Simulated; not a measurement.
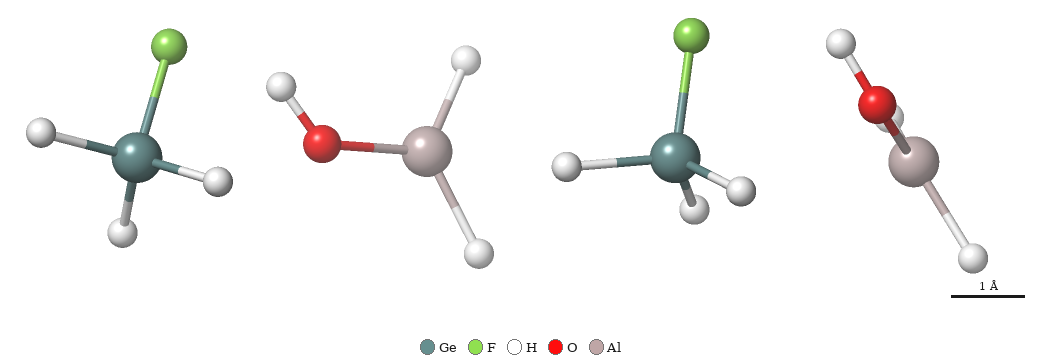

Two geometries of AlGeH6OF, drawn at one scale. One is the start of a relaxation, the other its converged end. The picture is a ball-and-stick view, seen at a tilt.

The calculation used an electronic-structure code, RKS PBE-D4/def2-SVP. Settings: no spin polarisation; force threshold 0.03 eV/Å; at most 50 steps.

### Which geometry has the lower energy?

The left one is the relaxed one. The run was meant to prepare an end point of a later path (reaction) calculation, from a guessed geometry; whether the relaxed structure still is that end point isn't judged here. The energy falls by 2.35 kcal/mol in 29 accepted moves (34 points after the start). Largest force component: 1.4 eV/Å at the start, 0.022 eV/Å at the end. The line search rejected the trial steps at points 15, 21, 28, 30, 33 of the run, counted from 0. The atom that moves furthest after the best rigid fit is an H atom (1.63 Å). Largest moves by element: H 1.63 Å, O 1.01 Å, Al 0.51 Å, Ge 0.39 Å, F 0.29 Å. Among the contacts that change: F–Ge 1.726 → 1.789 Å, Ge–H 1.551 → 1.543 Å, H–O 0.988 → 0.981 Å, Al–O 1.727 → 1.720 Å. Among the angles between lasting bonds that change: Al–O–H 123.1° → 125.8°, H–Ge–H 109.6° → 111.9°.

Run time: the PBE-D4/def2-SVP relaxation behind this (10 atoms in its input) took 44 s of wall time on 4 threads of Arm Neoverse V1, with a peak memory of 0.16 GiB. The command was `dft run input.yaml --threads 4 --pin off --max-ram 5120MiB --backend cpu --events-out ev --progress --plain --runs-dir out`. The host was shared, and the program was a development build.
